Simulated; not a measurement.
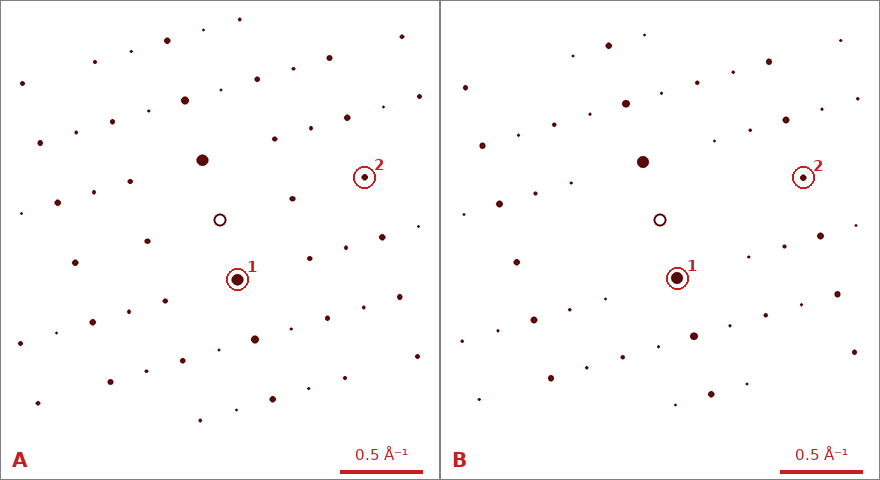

Kinematic electron diffraction patterns (300 kV, B = 0.5 Å², same scale) along [110] of the run's own cell, for the start and the end of one relaxation of Mg2H3 with DFT PBE, scalar-relativistic, plane waves, PAW. k mesh 12×12×12. The start is a generated model structure, and the relaxation ends in the nearest stationary point of its symmetry, not necessarily the ground state. Spot 1 is -1 1 0 and spot 2 is 0 0 4 in both.

Start structure:

```
Mg H
1.0
     2.61721    1.51104    4.76371
    -2.61721    1.51104    4.76371
     0.00000   -3.02209    4.76371
Mg H
4 6
Direct
  0.85218 0.85218 0.85218
  0.64782 0.64782 0.64782
  0.14782 0.14782 0.14782
  0.35218 0.35218 0.35218
  0.05625 0.44375 0.75000
  0.75000 0.05625 0.44375
  0.44375 0.75000 0.05625
  0.94375 0.55625 0.25000
  0.25000 0.94375 0.55625
  0.55625 0.25000 0.94375
```

Which pattern belongs to the start structure, and which to the relaxed one?

A is the start: its cell gives d(1) = 2.617 Å, d(2) = 1.080 Å and an angle of 90.0°. B is the relaxed structure, with d(1) = 2.690 Å (+2.8 %), d(2) = 1.092 Å (+1.1 %) and 90.0°.

Name reflections whose intensity changes strongly on relaxation.

0 0 2 fades out of sight.

Summarise the relaxation behind the change.

The volume changed by -7.5 % to 10.46 Å³ an atom; with the mean shift removed, the atoms moved by up to 0.21 Å relative to the cell; the space group stayed R-3c (No. 167); the free energy fell by 34 meV an atom. Relaxed cell: a = 5.203 Å, b = 5.203 Å, c = 5.203 Å, α = 62.26°, β = 62.26°, γ = 62.26°.

The PBE cell relaxation behind this (10 atoms in its input) needed 5.7 min (wall time) on one thread of Intel Xeon Platinum 8488C (Sapphire Rapids), with a peak memory of 0.78 GiB. The command was `dft run input.yaml --threads 1 --pin off --max-ram 2560MiB --backend cpu --events-out ev --progress --plain --runs-dir out`. The host was shared, and the program was a development build.
